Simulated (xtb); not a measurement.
**GFN1-xTB run of [CH4NOSi2]− (SMILES N#C[SiH-]O[SiH3])**

Aim: energy and gradient of [CH4NOSi2]−. 

The results are computed with xtb 6.7.1.

3 further runs of the same task are left out: 3 set aside as unsound or not needed.

### Step 1. The system as given

The species is [CH4NOSi2]− (9 atoms), meant as a singlet with charge -1. As SMILES, `N#C[SiH-]O[SiH3]`. The shape is that of a GFN2-xTB optimisation. This is one conformer, not always the lowest.

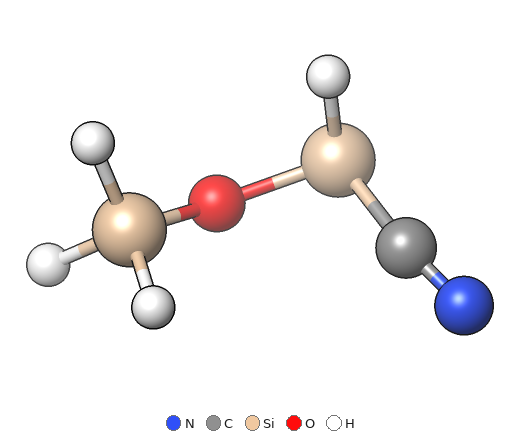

The structure, seen from a chosen angle (nitrogen blue, carbon grey, silicon light orange, oxygen red, hydrogen white).

### Step 2. Energy and gradient at GFN1-xTB

struc.tmol

```
$coord
      4.818726028751     -3.771402015961      0.996547071821  n
      3.818305018374     -1.879842856994      0.501627799782  c
      2.933762013959      1.052728629507     -1.213128582965  si
     -0.312692981842      0.755077867617     -1.660729112844  o
     -2.870853031270      0.340585339441     -0.220776703140  si
      2.910745149761      2.815465158557      1.007280716209  h
     -4.842460988876      0.294003590469     -2.193915338907  h
     -2.984028728874     -2.027789515291      1.235937577289  h
     -3.471483582721      2.421211597177      1.547175470015  h
$end
```

On the command line:

```sh
$ xtb --gfn 1 --grad --chrg -1 --json -P 1 -- struc.tmol > struc.out
```

Output:

```text
* xtb version 6.7.1
[...]
          :  # basis functions                  40          :
[...]
          :  # electrons                        28          :
[...]
          :  Hamiltonian                  GFN1-xTB          :
[...]
          :  net charge                         -1          :
          :  unpaired electrons                  0          :
[...]
   *** convergence criteria satisfied after 11 iterations ***
[...]
         ::                     SUMMARY                     ::
         :::::::::::::::::::::::::::::::::::::::::::::::::::::
         :: total energy             -16.167934909054 Eh    ::
         :: gradient norm              0.056106527381 Eh/a0 ::
         :: HOMO-LUMO gap              2.644162874604 eV    ::
         ::.................................................::
         :: SCC energy               -16.330528098226 Eh    ::
         :: -> electrostatic           0.130467603648 Eh    ::
         :: repulsion energy           0.166033340341 Eh    ::
         :: dispersion energy         -0.003440151169 Eh    ::
         :: halogen bond corr.         0.000000000000 Eh    ::
         :: add. restraining           0.000000000000 Eh    ::
         :: total charge              -1.000000000000 e     ::
         :::::::::::::::::::::::::::::::::::::::::::::::::::::
[...]
        14        2.0000           -0.1749232              -4.7599 (HOMO)
        15                         -0.0777520              -2.1157 (LUMO)
[...]
     #   Z sym  total        # sym  WBO       # sym  WBO       # sym  WBO
 ---------------------------------------------------------------------------
     1   7 n    2.956 --     2 c    2.721     3 si   0.203
     2   6 c    3.835 --     1 n    2.721     3 si   1.088
     3  14 si   3.336 --     2 c    1.088     6 h    0.975     4 o    0.968
                             1 n    0.203
     4   8 o    2.561 --     5 si   1.548     3 si   0.968
     5  14 si   4.490 --     4 o    1.548     8 h    0.947     9 h    0.947
                             7 h    0.945
     6   1 h    1.017 --     3 si   0.975
     7   1 h    0.987 --     5 si   0.945
     8   1 h    0.988 --     5 si   0.947
     9   1 h    0.986 --     5 si   0.947
 ---------------------------------------------------------------------------
[...]
          | TOTAL ENERGY              -16.167934909054 Eh   |
          | GRADIENT NORM               0.056106527381 Eh/α |
          | HOMO-LUMO GAP               2.644162874604 eV   |
           -------------------------------------------------
[...]
```

Standard error:

```text
normal termination of xtb
```

Wall time 0.051 s (1 thread of Intel Xeon Platinum 8259CL at 2.50GHz (Skylake/Cascade Lake), shared host).

### Step 3. Summary of results

Level: GFN1-xTB.

| quantity | value |
| --- | --- |
| total energy | -16.16793 Eh |
| HOMO energy | -4.76 eV |
| LUMO energy | -2.12 eV |
| HOMO–LUMO gap | 2.64 eV |
| dispersion energy | -9.03 kJ/mol |
| largest force on an atom | 2.132 eV/Å |

The largest force is 2.13 eV/Å: the shape isn't a stationary point for this species at this level.
